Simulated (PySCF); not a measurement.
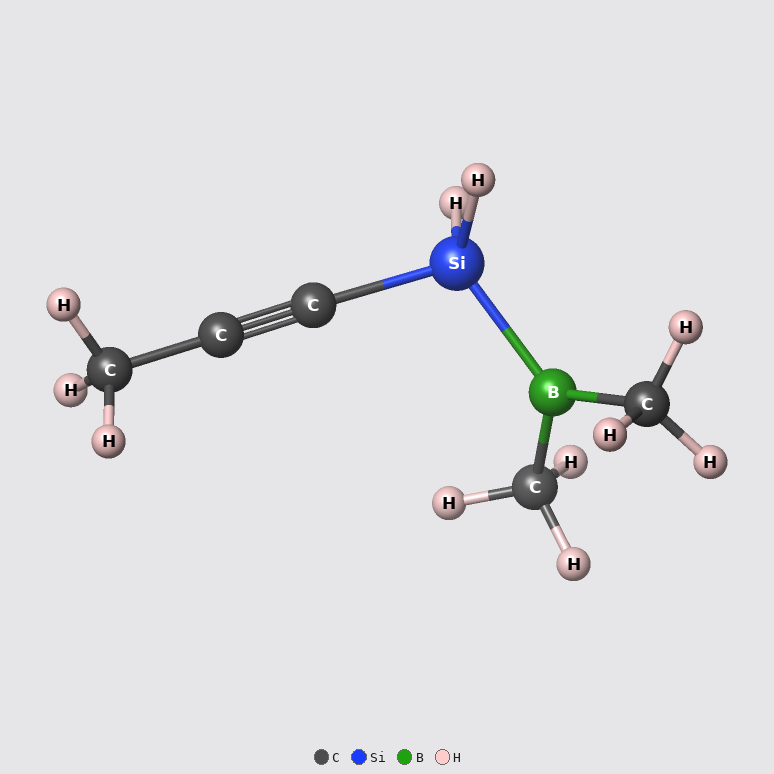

The geometry was computed by an optimisation with GFN2-xTB. No frequency run is at hand to confirm it as a minimum. Level of theory: ωB97X-D/def2-SVPD, gas phase (PySCF 2.14.0). Excitations: vertical, linear response.

Predict the main results.

The species is C₅H₁₁BSi (`CC#C[SiH2]B(C)C`).
- dipole moment: 1.39 D
- HOMO energy (Kohn–Sham orbital): −9.03 eV
- LUMO energy (Kohn–Sham orbital): 0.36 eV
- HOMO–LUMO gap: 9.39 eV
- mean static polarisability: 102.6 bohr³
- lowest vertical singlet excitation: 4.70 eV
- its oscillator strength: 0.017

The geometry is semi-empirical. Around B, Si such bond lengths and angles can be off by a tenth of an ångström or more and by several degrees, and values that hang on the shape move with them.

The TDDFT wB97X-D/def2-SVPD run behind this (18 atoms in its input) took 40 s (wall time) on one thread of Arm Neoverse V2, with a peak memory of 1 GiB. The host was shared with other jobs.
